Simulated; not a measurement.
A series of calculations on HF

**1. Relaxation**

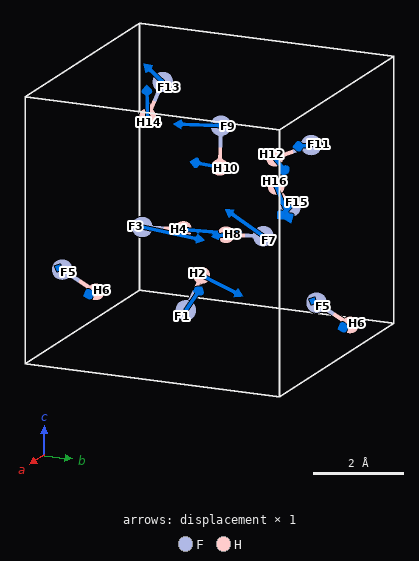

A relaxation of an amorphous cell of composition HF. The starting structure is drawn; blue arrows show the displacements, at their true length.

A ball-and-stick model of the cell of the calculation, seen from a free direction.

The cell holds 8 HF. The run prepares the start of a later molecular dynamics calculation, from a guessed geometry.

All numbers below come from an electronic-structure code, DFT PBE-D3(BJ), scalar-relativistic, plane waves, PAW.

Input
```yaml
crystal:
  lattice:
    - [6.255622, 0.0, 0.0]
    - [0.0, 6.255622, 0.0]
    - [0.0, 0.0, 6.255622]
  atoms:
    - { symbol: F, position: [0.8034103, 0.5434367, 0.2135845] }
    - { symbol: H, position: [0.6959879, 0.5576542, 0.3162748] }
    - { symbol: F, position: [0.0811494, 0.0471682, 0.2648051] }
    - { symbol: H, position: [0.0057426, 0.1752393, 0.2507121] }
    - { symbol: F, position: [0.5330554, -0.0644794, 0.2161375] }
    - { symbol: H, position: [0.535926, 0.0693553, 0.1500541] }
    - { symbol: F, position: [0.2938569, 0.6191709, 0.3600535] }
    - { symbol: H, position: [0.4045549, 0.5219031, 0.3839682] }
    - { symbol: F, position: [0.0537631, 0.3443823, 0.6736837] }
    - { symbol: H, position: [0.0904783, 0.3563214, 0.529474] }
    - { symbol: F, position: [0.3980821, 0.8541824, 0.7592974] }
    - { symbol: H, position: [0.5112153, 0.7613066, 0.7299381] }
    - { symbol: F, position: [0.4591723, 0.2980437, 0.9434761] }
    - { symbol: H, position: [0.4605514, 0.238959, 0.8063846] }
    - { symbol: F, position: [0.7557649, 0.9341715, 0.6373932] }
    - { symbol: H, position: [0.8626827, 0.9249348, 0.7411731] }
basis:
  ecutwfc: 420.0
kpoints:
  mp_grid: { grid: [1, 1, 1] }
hamiltonian:
  xc: pbe
  dispersion: d3bj
scf:
  occupations: { method: fermi_dirac, width: 0.02 }
  lower_state_search: "off"
relax:
  f_tol: 0.3
  max_steps: 15
  adjacent_minimum: "off"
output:
  write_density: true
  write_potential: true
  elf: true
  volumetric_format: npy
```

Run as
```bash
dft run input.yaml --threads 1 --pin off --max-ram 3072MiB --backend cpu --events-out ev --progress --plain --runs-dir out
```

> What happened in the run?

The atom that moves furthest is F3 (1.52 Å along [−2 3 −1]). By element the largest moves are F 1.52 Å, H 1.50 Å. The cell stays as it was. Some distances before and after: F1–H2 0.934 → 1.001 Å, F5–H6 0.934 → 0.974 Å, F13–H14 0.934 → 0.959 Å, F11–H12 0.934 → 0.951 Å. The energy falls by 2.558 eV per cell of the calculation in 12 geometry steps. The largest force component goes from 0.74 to 0.22 eV/Å.

Limits of the set-up: the periodic images lie only 6.3 Å apart, so the values are limited by the cell's size.

**2. Dynamics**

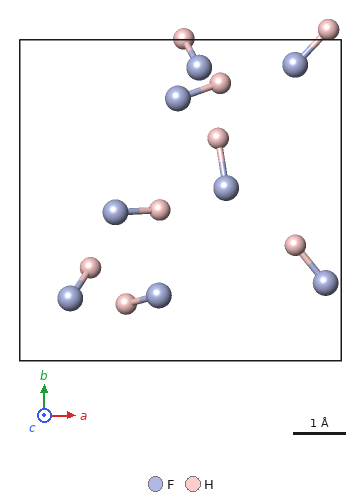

Starting frame of a dynamics run of a periodic cell with 8 HF at 1.086 g/cm³. A ball-and-stick model of the simulation cell, seen along the c axis.

Method: DFT PBE-D3(BJ), scalar-relativistic, plane waves, PAW.

Input file:
```yaml
crystal:
  lattice:
    - [6.255622, 0.0, 0.0]
    - [0.0, 6.255622, 0.0]
    - [0.0, 0.0, 6.255622]
  atoms:
    - { symbol: F, position: [0.64215878, 0.53807564, 0.26217714] }
    - { symbol: H, position: [0.61729248, 0.69263348, 0.22880762] }
    - { symbol: F, position: [-0.04808342, 0.24260612, 0.20148269] }
    - { symbol: H, position: [-0.14218511, 0.3599672, 0.21290497] }
    - { symbol: F, position: [0.55827216, -0.08687053, 0.23526145] }
    - { symbol: H, position: [0.51057012, 0.00282556, 0.11725125] }
    - { symbol: F, position: [0.29748941, 0.46257569, 0.44811547] }
    - { symbol: H, position: [0.43557584, 0.46984938, 0.3770117] }
    - { symbol: F, position: [0.15677697, 0.19442083, 0.69020008] }
    - { symbol: H, position: [0.21975387, 0.29004151, 0.57927036] }
    - { symbol: F, position: [0.49205227, 0.81713306, 0.77297068] }
    - { symbol: H, position: [0.62393171, 0.86432681, 0.71369602] }
    - { symbol: F, position: [0.43264684, 0.20364065, 0.99910819] }
    - { symbol: H, position: [0.33095061, 0.17709411, 0.88746715] }
    - { symbol: F, position: [0.85715562, 0.92187132, 0.61403918] }
    - { symbol: H, position: [0.96103534, 1.03155917, 0.63664603] }
basis:
  ecutwfc: 420.0
kpoints:
  mp_grid: { grid: [1, 1, 1] }
hamiltonian:
  xc: pbe
  dispersion: d3bj
scf:
  occupations: { method: fermi_dirac, width: 0.02 }
  lower_state_search: "off"
md:
  timestep: 0.5
  n_steps: 300
  ensemble: nvt_langevin
  temperature: 300.0
  initial_velocities: maxwell_boltzmann
  seed: 57846
  friction: 0.02
```

Run as
```bash
dft run input.yaml --threads 1 --pin off --max-ram 3072MiB --backend cpu --events-out ev --progress --plain --runs-dir out
```

Predict how the run goes.

Answer. The mean temperature in the second half is 270 K (standard deviation 33 K). The potential energy still changes at the end, so equilibrium isn't shown. The potential energy in the second half lies on average 26.1 meV per atom above the first frame. In the second half of the run the atoms are, in the root-mean-square, this far from where they began (common drift taken out): F 0.33 Å, H 0.28 Å. The heavy atoms stay within a fraction of a molecule's size of their starting places; so short a run doesn't tell a liquid from a solid.

Along the run (each row but the first and the last is the mean over the interval that it begins):

```
time (fs)  potential energy (meV/atom)  T (K)
      0.0                          0.0    281
     15.0                         14.2    212
     30.0                         17.3    185
     45.0                         22.7    172
     60.0                         23.9    261
     75.0                         28.8    235
     90.0                         29.6    287
    105.0                         26.3    270
    120.0                         23.7    285
    135.0                         22.3    273
    150.0                         20.7    280
```

The paths of the atoms:

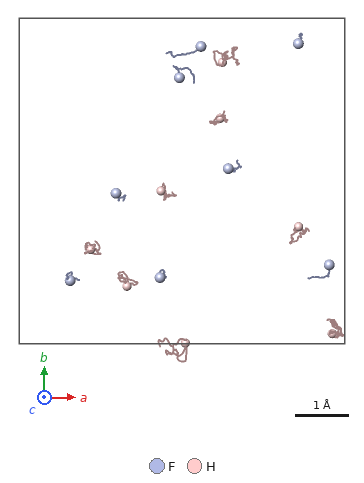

Limits of the set-up: the periodic images lie only 6.3 Å apart, so the values are limited by the cell's size.

**3. Dynamics**

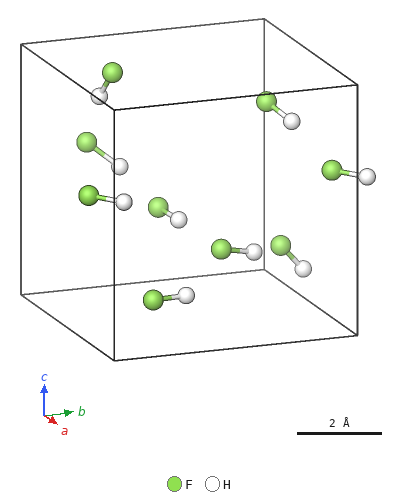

Starting frame of a dynamics run of a periodic cell with 8 HF at 1.086 g/cm³. It starts from the last geometry of an earlier run, with fresh velocities. A ball-and-stick model of the simulation cell, seen slightly off an axis.

Level of theory: DFT PBE-D3(BJ), scalar-relativistic, plane waves, PAW.

Input
```yaml
crystal:
  lattice:
    - [6.255622, 0.0, 0.0]
    - [0.0, 6.255622, 0.0]
    - [0.0, 0.0, 6.255622]
  atoms:
    - { symbol: F, position: [0.65793096, 0.57109425, 0.2978506] }
    - { symbol: H, position: [0.61669014, 0.72117888, 0.26043134] }
    - { symbol: F, position: [-0.12654548, 0.2089358, 0.18827158] }
    - { symbol: H, position: [-0.15607953, 0.35566781, 0.18381623] }
    - { symbol: F, position: [0.43709198, -0.09988522, 0.22127467] }
    - { symbol: H, position: [0.42047261, -0.00104915, 0.11353387] }
    - { symbol: F, position: [0.30714233, 0.44629721, 0.38492473] }
    - { symbol: H, position: [0.45683914, 0.47322829, 0.37185162] }
    - { symbol: F, position: [0.17275072, 0.20388419, 0.63369795] }
    - { symbol: H, position: [0.21841434, 0.32224447, 0.53652443] }
    - { symbol: F, position: [0.52460384, 0.80804718, 0.82724232] }
    - { symbol: H, position: [0.65377036, 0.86235882, 0.7770359] }
    - { symbol: F, position: [0.41355704, 0.21733606, 0.97360082] }
    - { symbol: H, position: [0.31588405, 0.20096653, 0.85467507] }
    - { symbol: F, position: [0.85319952, 0.95136518, 0.62582247] }
    - { symbol: H, position: [0.96690856, 1.05263145, 0.61909985] }
basis:
  ecutwfc: 420.0
kpoints:
  mp_grid: { grid: [1, 1, 1] }
hamiltonian:
  xc: pbe
  dispersion: d3bj
scf:
  occupations: { method: fermi_dirac, width: 0.02 }
  lower_state_search: "off"
md:
  timestep: 0.5
  n_steps: 400
  ensemble: nvt_langevin
  temperature: 300.0
  initial_velocities: maxwell_boltzmann
  seed: 540891
  friction: 0.005
```

Command:
```bash
dft run input.yaml --threads 1 --pin off --max-ram 3072MiB --backend cpu --events-out ev --progress --plain --runs-dir out
```

Predict how the run goes.

The mean temperature in the second half is 240 K (standard deviation 38 K). The potential energy in the second half lies on average 2.5 meV per atom above the first frame. Root-mean-square distances from the starting positions over the second half, with the common drift of all atoms taken out: F 0.66 Å, H 0.66 Å. The heavy atoms stay within a fraction of a molecule's size of their starting places; so short a run doesn't tell a liquid from a solid.

Along the run (each row but the first and the last is the mean over the interval that it begins):

| time (fs) | potential energy (meV/atom) | T (K) |
| --- | --- | --- |
| 0.0 | 0.0 | 281 |
| 33.0 | -0.2 | 296 |
| 66.0 | -1.0 | 327 |
| 99.0 | 3.7 | 273 |
| 132.0 | 5.1 | 225 |
| 165.0 | -1.1 | 225 |
| 198.0 | -1.9 | 207 |

The paths of the atoms:

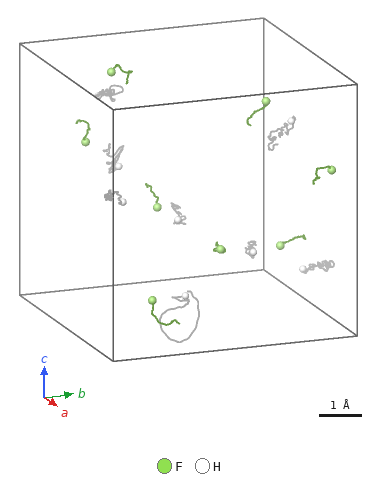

Limits of the set-up: the periodic images lie only 6.3 Å apart, so the values are limited by the cell's size.

The run took 5.5 min on 1 thread of Arm Neoverse V2 (shared host), peak memory 0.36 GiB.
